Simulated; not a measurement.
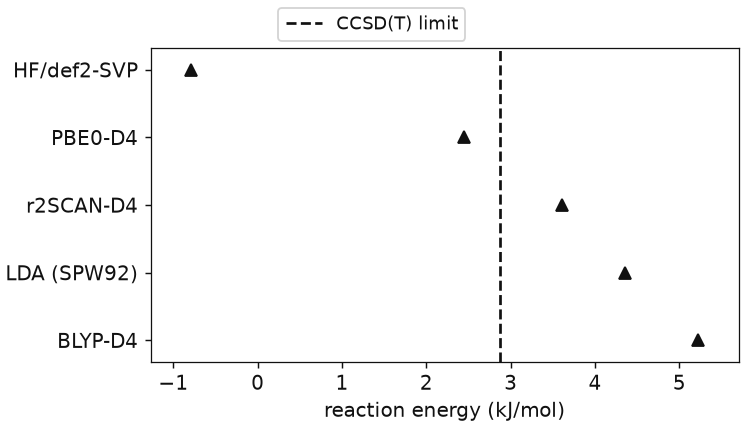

Electronic reaction energy of SbHF₂ ([F][SbH][F]) + CH₃F₂GaO (C[O][Ga]([F])[F]) → CH₄FOSb (C[O][SbH][F]) + GaF₃ ([F][Ga]([F])[F]) (SMILES in brackets) at several levels (functionals in def2-TZVPP unless a basis is named), isolated molecules at PBE0-D4 triple-zeta geometries, minima by their frequencies, no zero-point or thermal terms. The line is frozen-core CCSD(T) at the basis limit (MP2 extrapolated from triple and quadruple zeta, plus CCSD(T) less MP2 in a smaller set). The distance of HF/def2-SVP to the limit includes basis error. Core potentials past Kr. The limit lies 6.3 kJ/mol from CCSD(T)/def2-TZVPP, so the line itself is uncertain by a part of that.

> Which level comes closest to the line (CCSD(T) limit), and which misses most?

Closest PBE0-D4 (2.4 kJ/mol), against 2.9 kJ/mol; farthest HF/def2-SVP (−0.8 kJ/mol).

> What do zero-point energy and temperature add?

Zero-point change 0.3 kJ/mol; at 298.15 K and 1 bar the CCSD(T) limit plus thermal terms gives an enthalpy of reaction of 2.6 and a free energy of 9.2 kJ/mol (harmonic PBE0-D4 modes, ideal gas).

Caveats: no scalar relativity up to krypton; outer-core shells are correlated without core-valence functions, which makes the correlated values less sure; spin-orbit coupling is left out, and with Sb it can shift these values; one conformer of each flexible molecule.
